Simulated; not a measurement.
## Molecular dynamics of SiH$_{2}$ClOF (part 1 of 4)

System: SiH$_{2}$ClOF.
Method: RKS r2SCAN-D4/def2-SVP.

It belongs to a series of runs on one base structure; here: dynamics from the start.

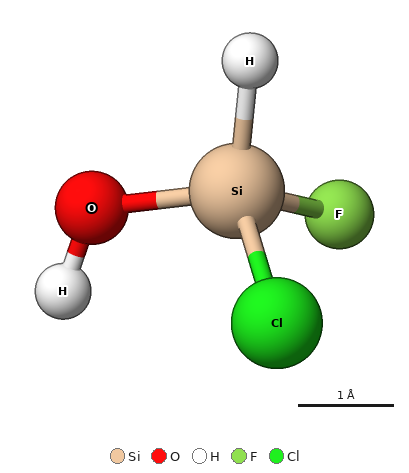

The input geometry (ball-and-stick view, seen at a tilt).

## Input file
```yaml
crystal:
  periodic: [false, false, false]
  atoms:
    - { symbol: Si, position_ang: [-0.009489, -0.039203, 0.002811] }
    - { symbol: O, position_ang: [-0.022461, -0.057725, 1.639595] }
    - { symbol: H, position_ang: [-0.857136, -0.208846, 2.099409] }
    - { symbol: H, position_ang: [1.389823, 0.003042, -0.440759] }
    - { symbol: F, position_ang: [-0.793164, 1.254814, -0.563168] }
    - { symbol: Cl, position_ang: [-0.992374, -1.674182, -0.765788] }
basis:
  gaussian: { orbitals: def2-SVP }
hamiltonian:
  xc: r2scan
  dispersion: d4
md:
  timestep: 0.5
  n_steps: 500
  ensemble: nvt_nose_hoover
  temperature: 1000.0
  initial_velocities: maxwell_boltzmann
  seed: 687877
  nose_hoover: { tau: 50.0, chain_length: 5 }
```

Launched with:
```bash
dft run input.yaml --threads 2 --pin off --max-ram 3072MiB --backend cpu --events-out ev --progress --plain --runs-dir out
```

## What the program printed
```
Engine: dft, aarch64-unknown-linux-gnu
Functional definition: r2SCAN
  parameter k0 = 0.174
  parameter k1 = 0.065
  parameter a1 = 4.9479
  exchange = r2scan_x(k0 = k0, k1 = k1, a1 = a1)
  correlation = r2scan_c
798 factors; their error is unknown
mean field evaluation 1: about -25182.2082 eV, gradient 5.6e1 eV
mean field evaluation 2: about -25168.1197 eV, gradient 1.0e2 eV
mean field evaluation 4: about -25187.2438 eV, gradient 5.5e0 eV
mean field evaluation 8: about -25187.2925 eV, gradient 8.0e-2 eV
mean field evaluation 16: about -25187.2369 eV, gradient 2.8e-5 eV
mean field -25187.23686466 eV, -925.6138822540 hartree, gradient 2.8e-5 eV, S^2 0.000000; 0 other end points of the search recorded, 0 dependent functions left out
the calculation of the forces begins
reference -25187.23687170 eV, -925.6138825126 hartree; 25, 25 occupied and 49, 49 virtual orbitals, 798 factors
md step     0: t =     0.00 fs  T =  1000.0 K  F+E_penalty+E_count = -25187.26492646 eV  E_kin = 0.517040 eV  conserved = -25186.74788646 eV  (26 SCF iters)
these checks for a lower state are left out or cut short: starts, cluster_reference, orbital_swaps, neighbouring_geometries, increment
798 factors; their error is unknown
mean field -25187.22739945 eV, -925.6135344137 hartree, gradient 1.2e-5 eV, S^2 0.000000; 0 other end points of the search recorded, 0 dependent functions left out
the calculation of the forces begins
reference -25187.22740646 eV, -925.6135346715 hartree; 25, 25 occupied and 49, 49 virtual orbitals, 798 factors
md step     1: t =     0.50 fs  T =   981.8 K  F+E_penalty+E_count = -25187.25543005 eV  E_kin = 0.507639 eV  conserved = -25186.74779149 eV  (28 SCF iters, 3 dispersion substeps)
[... from here on the SCF iterations and repeated set-up lines of each step are left out, up to the last step ...]
md step     2: t =     1.00 fs  T =   931.4 K  F+E_penalty+E_count = -25187.22902410 eV  E_kin = 0.481592 eV  conserved = -25186.74743517 eV  (28 SCF iters, 3 dispersion substeps)
md step     3: t =     1.50 fs  T =   859.7 K  F+E_penalty+E_count = -25187.19143396 eV  E_kin = 0.444501 eV  conserved = -25186.74694478 eV  (28 SCF iters, 3 dispersion substeps)
md step     4: t =     2.00 fs  T =   781.3 K  F+E_penalty+E_count = -25187.15044632 eV  E_kin = 0.403978 eV  conserved = -25186.74649941 eV  (29 SCF iters, 3 dispersion substeps)
md step     5: t =     2.50 fs  T =   709.8 K  F+E_penalty+E_count = -25187.11317469 eV  E_kin = 0.367005 eV  conserved = -25186.74623546 eV  (28 SCF iters, 3 dispersion substeps)
md step     6: t =     3.00 fs  T =   653.5 K  F+E_penalty+E_count = -25187.08395236 eV  E_kin = 0.337878 eV  conserved = -25186.74619229 eV  (28 SCF iters, 3 dispersion substeps)
md step     7: t =     3.50 fs  T =   614.2 K  F+E_penalty+E_count = -25187.06368236 eV  E_kin = 0.317546 eV  conserved = -25186.74632540 eV  (28 SCF iters, 3 dispersion substeps)
md step     8: t =     4.00 fs  T =   588.4 K  F+E_penalty+E_count = -25187.05047776 eV  E_kin = 0.304207 eV  conserved = -25186.74655136 eV  (29 SCF iters, 3 dispersion substeps)
md step     9: t =     4.50 fs  T =   569.7 K  F+E_penalty+E_count = -25187.04093095 eV  E_kin = 0.294542 eV  conserved = -25186.74678239 eV  (28 SCF iters, 3 dispersion substeps)
md step    10: t =     5.00 fs  T =   551.3 K  F+E_penalty+E_count = -25187.03145765 eV  E_kin = 0.285036 eV  conserved = -25186.74694946 eV  (28 SCF iters, 3 dispersion substeps)
md step    11: t =     5.50 fs  T =   528.0 K  F+E_penalty+E_count = -25187.01934712 eV  E_kin = 0.273010 eV  conserved = -25186.74701983 eV  (28 SCF iters, 3 dispersion substeps)
md step    12: t =     6.00 fs  T =   497.3 K  F+E_penalty+E_count = -25187.00326662 eV  E_kin = 0.257119 eV  conserved = -25186.74700152 eV  (31 SCF iters, 3 dispersion substeps)
md step    13: t =     6.50 fs  T =   458.9 K  F+E_penalty+E_count = -25186.98317203 eV  E_kin = 0.237283 eV  conserved = -25186.74692894 eV  (30 SCF iters, 3 dispersion substeps)
md step    14: t =     7.00 fs  T =   414.3 K  F+E_penalty+E_count = -25186.95982918 eV  E_kin = 0.214222 eV  conserved = -25186.74684093 eV  (30 SCF iters, 3 dispersion substeps)
md step    15: t =     7.50 fs  T =   365.5 K  F+E_penalty+E_count = -25186.93428447 eV  E_kin = 0.188958 eV  conserved = -25186.74675688 eV  (31 SCF iters, 3 dispersion substeps)
md step    16: t =     8.00 fs  T =   314.5 K  F+E_penalty+E_count = -25186.90763513 eV  E_kin = 0.162598 eV  conserved = -25186.74666143 eV  (31 SCF iters, 3 dispersion substeps)
md step    17: t =     8.50 fs  T =   264.1 K  F+E_penalty+E_count = -25186.88128174 eV  E_kin = 0.136575 eV  conserved = -25186.74651716 eV  (26 SCF iters, 3 dispersion substeps)
md step    18: t =     9.00 fs  T =   218.9 K  F+E_penalty+E_count = -25186.85749731 eV  E_kin = 0.113187 eV  conserved = -25186.74629418 eV  (30 SCF iters, 3 dispersion substeps)
md step    19: t =     9.50 fs  T =   185.6 K  F+E_penalty+E_count = -25186.83982962 eV  E_kin = 0.095964 eV  conserved = -25186.74601247 eV  (31 SCF iters, 3 dispersion substeps)
md step    20: t =    10.00 fs  T =   172.6 K  F+E_penalty+E_count = -25186.83270565 eV  E_kin = 0.089247 eV  conserved = -25186.74576424 eV  (30 SCF iters, 3 dispersion substeps)
md step    21: t =    10.50 fs  T =   187.2 K  F+E_penalty+E_count = -25186.83997019 eV  E_kin = 0.096776 eV  conserved = -25186.74567556 eV  (29 SCF iters, 3 dispersion substeps)
md step    22: t =    11.00 fs  T =   231.8 K  F+E_penalty+E_count = -25186.86296659 eV  E_kin = 0.119850 eV  conserved = -25186.74582053 eV  (30 SCF iters, 3 dispersion substeps)
md step    23: t =    11.50 fs  T =   302.3 K  F+E_penalty+E_count = -25186.89942818 eV  E_kin = 0.156278 eV  conserved = -25186.74616061 eV  (29 SCF iters, 3 dispersion substeps)
md step    24: t =    12.00 fs  T =   388.6 K  F+E_penalty+E_count = -25186.94405582 eV  E_kin = 0.200916 eV  conserved = -25186.74657142 eV  (30 SCF iters, 3 dispersion substeps)
md step    25: t =    12.50 fs  T =   478.6 K  F+E_penalty+E_count = -25186.99039906 eV  E_kin = 0.247459 eV  conserved = -25186.74692907 eV  (29 SCF iters, 3 dispersion substeps)
md step    26: t =    13.00 fs  T =   561.5 K  F+E_penalty+E_count = -25187.03278813 eV  E_kin = 0.290302 eV  conserved = -25186.74717323 eV  (29 SCF iters, 3 dispersion substeps)
md step    27: t =    13.50 fs  T =   629.7 K  F+E_penalty+E_count = -25187.06735047 eV  E_kin = 0.325561 eV  conserved = -25186.74730533 eV  (30 SCF iters, 3 dispersion substeps)
md step    28: t =    14.00 fs  T =   679.2 K  F+E_penalty+E_count = -25187.09205994 eV  E_kin = 0.351159 eV  conserved = -25186.74735426 eV  (30 SCF iters, 3 dispersion substeps)
md step    29: t =    14.50 fs  T =   708.8 K  F+E_penalty+E_count = -25187.10633976 eV  E_kin = 0.366477 eV  conserved = -25186.74733597 eV  (29 SCF iters, 3 dispersion substeps)
md step    30: t =    15.00 fs  T =   719.6 K  F+E_penalty+E_count = -25187.11076471 eV  E_kin = 0.372064 eV  conserved = -25186.74724845 eV  (29 SCF iters, 3 dispersion substeps)
md step    31: t =    15.50 fs  T =   714.8 K  F+E_penalty+E_count = -25187.10701034 eV  E_kin = 0.369576 eV  conserved = -25186.74708562 eV  (29 SCF iters, 3 dispersion substeps)
md step    32: t =    16.00 fs  T =   699.7 K  F+E_penalty+E_count = -25187.09785574 eV  E_kin = 0.361758 eV  conserved = -25186.74686052 eV  (30 SCF iters, 3 dispersion substeps)
md step    33: t =    16.50 fs  T =   681.1 K  F+E_penalty+E_count = -25187.08692386 eV  E_kin = 0.352179 eV  conserved = -25186.74661799 eV  (29 SCF iters, 3 dispersion substeps)
md step    34: t =    17.00 fs  T =   666.4 K  F+E_penalty+E_count = -25187.07799194 eV  E_kin = 0.344552 eV  conserved = -25186.74642146 eV  (30 SCF iters, 3 dispersion substeps)
md step    35: t =    17.50 fs  T =   661.2 K  F+E_penalty+E_count = -25187.07406195 eV  E_kin = 0.341843 eV  conserved = -25186.74631997 eV  (27 SCF iters, 3 dispersion substeps)
md step    36: t =    18.00 fs  T =   668.4 K  F+E_penalty+E_count = -25187.07664820 eV  E_kin = 0.345569 eV  conserved = -25186.74632728 eV  (29 SCF iters, 3 dispersion substeps)
md step    37: t =    18.50 fs  T =   687.7 K  F+E_penalty+E_count = -25187.08554060 eV  E_kin = 0.355548 eV  conserved = -25186.74643845 eV  (30 SCF iters, 3 dispersion substeps)
md step    38: t =    19.00 fs  T =   715.4 K  F+E_penalty+E_count = -25187.09881446 eV  E_kin = 0.369871 eV  conserved = -25186.74665510 eV  (30 SCF iters, 3 dispersion substeps)
md step    39: t =    19.50 fs  T =   744.4 K  F+E_penalty+E_count = -25187.11279568 eV  E_kin = 0.384882 eV  conserved = -25186.74696817 eV  (30 SCF iters, 3 dispersion substeps)
md step    40: t =    20.00 fs  T =   764.8 K  F+E_penalty+E_count = -25187.12226663 eV  E_kin = 0.395424 eV  conserved = -25186.74731126 eV  (30 SCF iters, 3 dispersion substeps)
md step    41: t =    20.50 fs  T =   765.8 K  F+E_penalty+E_count = -25187.12155384 eV  E_kin = 0.395924 eV  conserved = -25186.74755608 eV  (29 SCF iters, 3 dispersion substeps)
md step    42: t =    21.00 fs  T =   739.4 K  F+E_penalty+E_count = -25187.10650512 eV  E_kin = 0.382304 eV  conserved = -25186.74758477 eV  (30 SCF iters, 3 dispersion substeps)
md step    43: t =    21.50 fs  T =   684.1 K  F+E_penalty+E_count = -25187.07630401 eV  E_kin = 0.353720 eV  conserved = -25186.74737036 eV  (31 SCF iters, 3 dispersion substeps)
md step    44: t =    22.00 fs  T =   605.5 K  F+E_penalty+E_count = -25187.03396475 eV  E_kin = 0.313068 eV  conserved = -25186.74697988 eV  (30 SCF iters, 3 dispersion substeps)
md step    45: t =    22.50 fs  T =   514.6 K  F+E_penalty+E_count = -25186.98534903 eV  E_kin = 0.266054 eV  conserved = -25186.74653187 eV  (30 SCF iters, 3 dispersion substeps)
md step    46: t =    23.00 fs  T =   424.4 K  F+E_penalty+E_count = -25186.93734668 eV  E_kin = 0.219435 eV  conserved = -25186.74614286 eV  (30 SCF iters, 3 dispersion substeps)
md step    47: t =    23.50 fs  T =   346.6 K  F+E_penalty+E_count = -25186.89603596 eV  E_kin = 0.179218 eV  conserved = -25186.74589245 eV  (30 SCF iters, 3 dispersion substeps)
md step    48: t =    24.00 fs  T =   288.8 K  F+E_penalty+E_count = -25186.86536802 eV  E_kin = 0.149345 eV  conserved = -25186.74581577 eV  (30 SCF iters, 3 dispersion substeps)
md step    49: t =    24.50 fs  T =   253.5 K  F+E_penalty+E_count = -25186.84656672 eV  E_kin = 0.131093 eV  conserved = -25186.74590277 eV  (30 SCF iters, 3 dispersion substeps)
md step    50: t =    25.00 fs  T =   238.3 K  F+E_penalty+E_count = -25186.83827545 eV  E_kin = 0.123203 eV  conserved = -25186.74610001 eV  (32 SCF iters, 3 dispersion substeps)
md step    51: t =    25.50 fs  T =   237.4 K  F+E_penalty+E_count = -25186.83741679 eV  E_kin = 0.122726 eV  conserved = -25186.74631846 eV  (31 SCF iters, 3 dispersion substeps)
md step    52: t =    26.00 fs  T =   244.5 K  F+E_penalty+E_count = -25186.84060696 eV  E_kin = 0.126404 eV  conserved = -25186.74646100 eV  (31 SCF iters, 3 dispersion substeps)
md step    53: t =    26.50 fs  T =   255.5 K  F+E_penalty+E_count = -25186.84565616 eV  E_kin = 0.132113 eV  conserved = -25186.74647648 eV  (28 SCF iters, 3 dispersion substeps)
md step    54: t =    27.00 fs  T =   269.9 K  F+E_penalty+E_count = -25186.85231464 eV  E_kin = 0.139567 eV  conserved = -25186.74641468 eV  (30 SCF iters, 3 dispersion substeps)
md step    55: t =    27.50 fs  T =   289.2 K  F+E_penalty+E_count = -25186.86148091 eV  E_kin = 0.149534 eV  conserved = -25186.74641935 eV  (30 SCF iters, 3 dispersion substeps)
md step    56: t =    28.00 fs  T =   313.0 K  F+E_penalty+E_count = -25186.87305977 eV  E_kin = 0.161810 eV  conserved = -25186.74661622 eV  (31 SCF iters, 3 dispersion substeps)
md step    57: t =    28.50 fs  T =   335.5 K  F+E_penalty+E_count = -25186.88411551 eV  E_kin = 0.173487 eV  conserved = -25186.74698461 eV  (30 SCF iters, 3 dispersion substeps)
md step    58: t =    29.00 fs  T =   346.8 K  F+E_penalty+E_count = -25186.88922980 eV  E_kin = 0.179324 eV  conserved = -25186.74733215 eV  (30 SCF iters, 3 dispersion substeps)
md step    59: t =    29.50 fs  T =   337.4 K  F+E_penalty+E_count = -25186.88334638 eV  E_kin = 0.174445 eV  conserved = -25186.74742801 eV  (30 SCF iters, 3 dispersion substeps)
md step    60: t =    30.00 fs  T =   304.9 K  F+E_penalty+E_count = -25186.86522066 eV  E_kin = 0.157648 eV  conserved = -25186.74715967 eV  (29 SCF iters, 3 dispersion substeps)
md step    61: t =    30.50 fs  T =   257.4 K  F+E_penalty+E_count = -25186.83915721 eV  E_kin = 0.133105 eV  conserved = -25186.74659099 eV  (29 SCF iters, 3 dispersion substeps)
md step    62: t =    31.00 fs  T =   211.8 K  F+E_penalty+E_count = -25186.81406113 eV  E_kin = 0.109491 eV  conserved = -25186.74592594 eV  (30 SCF iters, 3 dispersion substeps)
md step    63: t =    31.50 fs  T =   187.5 K  F+E_penalty+E_count = -25186.80031451 eV  E_kin = 0.096965 eV  conserved = -25186.74541961 eV  (30 SCF iters, 3 dispersion substeps)
md step    64: t =    32.00 fs  T =   199.9 K  F+E_penalty+E_count = -25186.80584411 eV  E_kin = 0.103354 eV  conserved = -25186.74527258 eV  (30 SCF iters, 3 dispersion substeps)
md step    65: t =    32.50 fs  T =   253.6 K  F+E_penalty+E_count = -25186.83300944 eV  E_kin = 0.131102 eV  conserved = -25186.74554706 eV  (29 SCF iters)
md step    66: t =    33.00 fs  T =   340.9 K  F+E_penalty+E_count = -25186.87759074 eV  E_kin = 0.176239 eV  conserved = -25186.74614322 eV  (30 SCF iters)
md step    67: t =    33.50 fs  T =   444.4 K  F+E_penalty+E_count = -25186.93027266 eV  E_kin = 0.229777 eV  conserved = -25186.74684112 eV  (29 SCF iters)
md step    68: t =    34.00 fs  T =   543.4 K  F+E_penalty+E_count = -25186.98000267 eV  E_kin = 0.280951 eV  conserved = -25186.74739021 eV  (29 SCF iters)
md step    69: t =    34.50 fs  T =   620.8 K  F+E_penalty+E_count = -25187.01787311 eV  E_kin = 0.320991 eV  conserved = -25186.74760712 eV  (30 SCF iters)
md step    70: t =    35.00 fs  T =   669.1 K  F+E_penalty+E_count = -25187.03999995 eV  E_kin = 0.345953 eV  conserved = -25186.74745198 eV  (30 SCF iters)
md step    71: t =    35.50 fs  T =   691.2 K  F+E_penalty+E_count = -25187.04817613 eV  E_kin = 0.357383 eV  conserved = -25186.74706133 eV  (30 SCF iters)
md step    72: t =    36.00 fs  T =   697.0 K  F+E_penalty+E_count = -25187.04784055 eV  E_kin = 0.360383 eV  conserved = -25186.74668201 eV  (27 SCF iters)
md step    73: t =    36.50 fs  T =   696.5 K  F+E_penalty+E_count = -25187.04442041 eV  E_kin = 0.360143 eV  conserved = -25186.74650299 eV  (31 SCF iters)
md step    74: t =    37.00 fs  T =   694.7 K  F+E_penalty+E_count = -25187.04048078 eV  E_kin = 0.359206 eV  conserved = -25186.74653144 eV  (30 SCF iters)
md step    75: t =    37.50 fs  T =   690.9 K  F+E_penalty+E_count = -25187.03554365 eV  E_kin = 0.357231 eV  conserved = -25186.74662132 eV  (30 SCF iters)
md step    76: t =    38.00 fs  T =   682.6 K  F+E_penalty+E_count = -25187.02820070 eV  E_kin = 0.352953 eV  conserved = -25186.74661666 eV  (30 SCF iters)
md step    77: t =    38.50 fs  T =   669.9 K  F+E_penalty+E_count = -25187.01842959 eV  E_kin = 0.346375 eV  conserved = -25186.74647002 eV  (30 SCF iters)
md step    78: t =    39.00 fs  T =   656.8 K  F+E_penalty+E_count = -25187.00839284 eV  E_kin = 0.339591 eV  conserved = -25186.74624002 eV  (30 SCF iters)
md step    79: t =    39.50 fs  T =   649.9 K  F+E_penalty+E_count = -25187.00160555 eV  E_kin = 0.336024 eV  conserved = -25186.74603071 eV  (29 SCF iters)
md step    80: t =    40.00 fs  T =   655.4 K  F+E_penalty+E_count = -25187.00133173 eV  E_kin = 0.338886 eV  conserved = -25186.74593587 eV  (29 SCF iters)
md step    81: t =    40.50 fs  T =   676.3 K  F+E_penalty+E_count = -25187.00908231 eV  E_kin = 0.349699 eV  conserved = -25186.74601128 eV  (29 SCF iters)
md step    82: t =    41.00 fs  T =   710.5 K  F+E_penalty+E_count = -25187.02369466 eV  E_kin = 0.367358 eV  conserved = -25186.74626575 eV  (29 SCF iters)
md step    83: t =    41.50 fs  T =   750.3 K  F+E_penalty+E_count = -25187.04116894 eV  E_kin = 0.387948 eV  conserved = -25186.74665983 eV  (30 SCF iters)
md step    84: t =    42.00 fs  T =   784.0 K  F+E_penalty+E_count = -25187.05531523 eV  E_kin = 0.405368 eV  conserved = -25186.74710327 eV  (28 SCF iters)
md step    85: t =    42.50 fs  T =   798.4 K  F+E_penalty+E_count = -25187.05922426 eV  E_kin = 0.412783 eV  conserved = -25186.74746072 eV  (30 SCF iters)
md step    86: t =    43.00 fs  T =   782.8 K  F+E_penalty+E_count = -25187.04740522 eV  E_kin = 0.404721 eV  conserved = -25186.74759078 eV  (28 SCF iters)
md step    87: t =    43.50 fs  T =   733.5 K  F+E_penalty+E_count = -25187.01799493 eV  E_kin = 0.379251 eV  conserved = -25186.74740555 eV  (28 SCF iters)
md step    88: t =    44.00 fs  T =   656.1 K  F+E_penalty+E_count = -25186.97403975 eV  E_kin = 0.339228 eV  conserved = -25186.74694244 eV  (28 SCF iters)
md step    89: t =    44.50 fs  T =   564.2 K  F+E_penalty+E_count = -25186.92285496 eV  E_kin = 0.291694 eV  conserved = -25186.74636648 eV  (28 SCF iters)
md step    90: t =    45.00 fs  T =   474.8 K  F+E_penalty+E_count = -25186.87350393 eV  E_kin = 0.245486 eV  conserved = -25186.74587123 eV  (29 SCF iters)
md step    91: t =    45.50 fs  T =   403.0 K  F+E_penalty+E_count = -25186.83382578 eV  E_kin = 0.208369 eV  conserved = -25186.74557407 eV  (26 SCF iters)
md step    92: t =    46.00 fs  T =   358.2 K  F+E_penalty+E_count = -25186.80856993 eV  E_kin = 0.185183 eV  conserved = -25186.74549447 eV  (30 SCF iters)
md step    93: t =    46.50 fs  T =   343.1 K  F+E_penalty+E_count = -25186.79903061 eV  E_kin = 0.177401 eV  conserved = -25186.74559795 eV  (30 SCF iters)
md step    94: t =    47.00 fs  T =   355.1 K  F+E_penalty+E_count = -25186.80356780 eV  E_kin = 0.183582 eV  conserved = -25186.74583165 eV  (30 SCF iters)
md step    95: t =    47.50 fs  T =   387.2 K  F+E_penalty+E_count = -25186.81845550 eV  E_kin = 0.200200 eV  conserved = -25186.74612497 eV  (31 SCF iters)
md step    96: t =    48.00 fs  T =   430.7 K  F+E_penalty+E_count = -25186.83896065 eV  E_kin = 0.222690 eV  conserved = -25186.74639827 eV  (31 SCF iters)
md step    97: t =    48.50 fs  T =   476.9 K  F+E_penalty+E_count = -25186.86051504 eV  E_kin = 0.246583 eV  conserved = -25186.74659338 eV  (31 SCF iters, 3 dispersion substeps)
md step    98: t =    49.00 fs  T =   519.0 K  F+E_penalty+E_count = -25186.87957731 eV  E_kin = 0.268350 eV  conserved = -25186.74669786 eV  (29 SCF iters, 3 dispersion substeps)
md step    99: t =    49.50 fs  T =   552.5 K  F+E_penalty+E_count = -25186.89386724 eV  E_kin = 0.285651 eV  conserved = -25186.74673643 eV  (29 SCF iters, 3 dispersion substeps)
md step   100: t =    50.00 fs  T =   574.6 K  F+E_penalty+E_count = -25186.90207245 eV  E_kin = 0.297083 eV  conserved = -25186.74674248 eV  (29 SCF iters, 3 dispersion substeps)
md step   101: t =    50.50 fs  T =   583.7 K  F+E_penalty+E_count = -25186.90344267 eV  E_kin = 0.301817 eV  conserved = -25186.74672647 eV  (29 SCF iters, 3 dispersion substeps)
md step   102: t =    51.00 fs  T =   579.4 K  F+E_penalty+E_count = -25186.89774519 eV  E_kin = 0.299578 eV  conserved = -25186.74665335 eV  (29 SCF iters, 3 dispersion substeps)
md step   103: t =    51.50 fs  T =   563.2 K  F+E_penalty+E_count = -25186.88582813 eV  E_kin = 0.291195 eV  conserved = -25186.74646667 eV  (29 SCF iters, 3 dispersion substeps)
md step   104: t =    52.00 fs  T =   540.4 K  F+E_penalty+E_count = -25186.87047773 eV  E_kin = 0.279429 eV  conserved = -25186.74613675 eV  (29 SCF iters, 3 dispersion substeps)
md step   105: t =    52.50 fs  T =   520.8 K  F+E_penalty+E_count = -25186.85677664 eV  E_kin = 0.269289 eV  conserved = -25186.74572509 eV  (29 SCF iters, 3 dispersion substeps)
md step   106: t =    53.00 fs  T =   516.4 K  F+E_penalty+E_count = -25186.85105834 eV  E_kin = 0.267001 eV  conserved = -25186.74539353 eV  (29 SCF iters, 3 dispersion substeps)
md step   107: t =    53.50 fs  T =   536.9 K  F+E_penalty+E_count = -25186.85839494 eV  E_kin = 0.277584 eV  conserved = -25186.74531293 eV  (29 SCF iters, 3 dispersion substeps)
md step   108: t =    54.00 fs  T =   584.8 K  F+E_penalty+E_count = -25186.88000475 eV  E_kin = 0.302367 eV  conserved = -25186.74552857 eV  (29 SCF iters, 3 dispersion substeps)
md step   109: t =    54.50 fs  T =   654.2 K  F+E_penalty+E_count = -25186.91253976 eV  E_kin = 0.338272 eV  conserved = -25186.74591914 eV  (26 SCF iters, 3 dispersion substeps)
md step   110: t =    55.00 fs  T =   733.8 K  F+E_penalty+E_count = -25186.94984984 eV  E_kin = 0.379426 eV  conserved = -25186.74629860 eV  (29 SCF iters, 3 dispersion substeps)
md step   111: t =    55.50 fs  T =   812.0 K  F+E_penalty+E_count = -25186.98578254 eV  E_kin = 0.419814 eV  conserved = -25186.74655137 eV  (29 SCF iters, 3 dispersion substeps)
```

Cost: the r2SCAN-D4/def2-SVP dynamics run behind this (6 atoms in its input) took 17 min of wall time on 2 threads of Arm Neoverse V1, with a peak memory of 0.14 GiB. The host was shared with other jobs. The program was a development build.
